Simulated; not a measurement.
**Single-point calculation of Cu**

System: Cu (2 atoms in the cell).
Method: DFT, PBE, all-electron datasets made for the crystal.

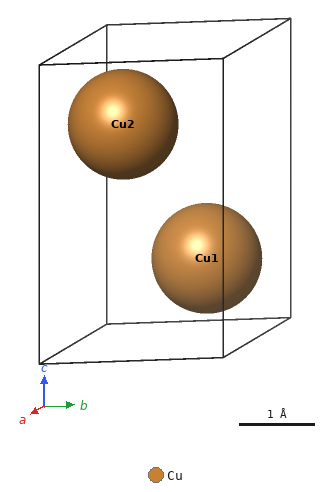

Fig. 1: The input geometry (spheres-only view of the cell of the calculation, seen slightly off an axis; atoms are numbered from 1 in the order of the input). An atom can appear more than once, as a periodic image.

## Input
```yaml
crystal:
  lattice:
    - [2.5045359423, 0.0, 0.0]
    - [-1.2522679711, 2.1689917507, 0.0]
    - [0.0, 0.0, 4.1416532252]
  atoms:
    - { symbol: Cu, position: [0.3333333333, 0.6666666667, 0.25] }
    - { symbol: Cu, position: [0.6666666667, 0.3333333333, 0.75] }
  symmetry: { detect: false }
kpoints:
  mp_grid: { grid: [17, 17, 9] }
scf:
  occupations: { method: tetrahedron }
hamiltonian:
  xc: pbe
  pseudopotentials: { kind: all_electron, datasets: crystal }
output:
  forces: true
  stress: true
  eigenvalues: true
  efg: { contact_densities: true }
```

Run on 1 thread of Arm Neoverse V1, 24 GiB of memory available, shared host.

Launched with:
```bash
dft run input.yaml --threads 1 --pin off --max-ram 2048MiB --backend cpu --events-out ev --progress --plain --runs-dir out
```

## Log
```
Warning: output.forces, output.stress, relax.cell or npt_langevin: where a Kohn–Sham band that disperses or a degenerate level is filled in part under the method tetrahedron, the forces or the stress that this run publishes need not agree with its energy (scf.occupations.method in the input reference, under Limitations); prefer a smearing scheme for the forces or the stress
hamiltonian.pseudopotentials.datasets: crystal makes datasets for this crystal and solves the spheres of its atoms anew in each pass: cutoff 320.0 eV, the density's 1280.0 eV; recipe da01be304887.33, for an error of 0.50 meV an atom under PBE, 1.0 meV for the cell; an energy difference from a run of another recipe may be off by several times the error for the cell, under r2SCAN by more, where some 0.1 meV an atom stays at smaller errors; Cu in spheres of 1.249 Å, 11 of its electrons in bands
Engine: dft, aarch64-unknown-linux-gnu
Pseudopotentials: kind: all_electron
Pseudopotential: Cu, paw, valence charge 11, recommended cutoff 320 eV (normal), crystal/all_electron/pbe/scalar/gaussian/Cu, Koelling and Harmon's equation, gaussian nucleus
Functional definition: PBE
  parameter kappa = 0.804
  parameter beta = 0.06672455060314922
  exchange = pbe_x(kappa = kappa, mu = beta*pi^2/3)
  correlation = pbe_c(beta = beta)
davidson cushion auto → on  (no smearing: the cushion is to keep the highest requested band from converging to the state above it; pin scf.eigensolver.cushion to override)
Error: memory limit exceeded: the `scf loop` phase needs 2.09 GiB against the run's memory maximum of 2.00 GiB; largest carriers: site augmentations 1.43 GiB, unmodelled-tail allowance 0.28 GiB, ion tables 0.21 GiB, wavefunctions 0.09 GiB, plane-wave basis 0.03 GiB; this run sums exchange and correlation above basis.xc_grid: 1 (its plan line states the level, which a resume's fixed deck keeps): xc box scratch, where this phase holds it, is freed by typing basis.xc_grid: 1 where that is served, the dense box, on which forces and the stress change with where the atoms sit on the grid; above 1 it holds sets of fields, each of the dense FFT grid's size, one where xc_sum_sets_ram_shed is told, and more where that grid is small for the threads, which a lower --threads can ease, or where more sets divide its points along the first axis more evenly among the threads; basis.xc_grid: 2 can take less where it holds more than four sets; beside a kernel that the sum folds it holds no such fields, which stand under nonlocal-correlation fold; on files that bring a core charge a lower level frees more under converged xc re-evaluation or converged xc re-evaluation excess, where this phase holds it, and far more under ion tables or, behind the SCF, source scf tables, which hold that charge on the exchange–correlation grid, the cube of the level in points for each point of the dense grid (where the key is left out runs that use forces, runs that use the stress, dielectric runs by a finite field, finite-displacement phonons, runs of phonons.displacement_patterns under a GGA or a meta-GGA, phonons by method: dfpt, dielectric runs by the response, runs on support functions, runs on PAW files under a meta-GGA or a hybrid on one, runs at kind: all_electron or under a hybrid on a GGA, runs under a text's formulas of a gradient, and runs on PAW files that evaluate rPW86 or Becke's exchange or LYP's correlation can take a finer level, which can go by the root key accuracy; a number is taken as typed; a frozen pass over a finer state takes that state's level too); a lower level also moves a phonon response's frequencies, a U that a linear-response series measures and a field's Born charges, by the response (dielectric, § Limitations, in the input reference) or by a finite field; with basis.ecutrho_ratio left out a phonons.method: dfpt run under a GGA can take a denser grid at level 1, and more memory; under checkpoint.post_process_only, output.atomic_orbital_hamiltonian's pass stands at its saved state's level: that level is lowered only in the run that saves the state, and a lower --threads takes less chiefly on a dense grid that is small for the threads; wavefunction blocks cannot be spilled: a run that solves its atoms' spheres anew in each pass reads every wavefunction block at once
with nothing else changed it takes a maximum of at least 2.09 GiB, with nothing to spare, and 2.30 GiB leaves up to a tenth: --max-ram 2.30GiB where that set the maximum, else more of the term that did, and with no share typed, where 2.30 GiB is over 0.88 of the host's memory or its container's limit, a share of 0.88 or more that holds the maximum too (--max-ram-frac F), where one does; The budget is ten elevenths of this run's memory maximum, which was set by `override`, `--max-ram`. Only more of that lifts it, as far as the next of its terms, where there is one: `probe`, the memory found free on the host or within its container's limit (plus what this process already holds); `hard-limit-fraction`, `--max-ram-frac`'s share of the host's memory or its container's limit, at most the whole. Or run on fewer --threads (every phase holds memory for each worker), or reduce the deck (k-points, bands, cutoff, basis.xc_grid; a resume cannot: its deck is fixed); --dry-run prints the memory plan (there is none under scf.eigensolver.kind: dense, nor of a phonons: deck that is refused for the q-mesh of its integrals; under relax.cell it leaves out what runs after the relaxation; the manual's page Python interface lists what else it leaves out, under The engine at run.memory_plan())
```

## Outcome

- outcome: refused by the program
- space group (tolerance 0.01 Å): P6₃/mmc (194)

Settings chosen away from the usual ones: crystal.symmetry = {"detect": false}, scf.occupations.width = null, scf.occupations.method = "tetrahedron". The program refused the input: “memory limit exceeded: the `scf loop` phase needs 2.09 GiB against the run's memory maximum of 2.00 GiB; largest carriers: site augmentations 1.43 GiB, unmodelled-tail allowance 0.28 GiB, ion tables 0.21 GiB, wavefunctions 0.09 GiB, plane-wave basis 0.03 GiB …”

Run time: the run behind this (2 atoms in its input) lasted 0.55 s of wall time on one thread of Arm Neoverse V1. The machine was shared, so the time is rough. The program was a development build.
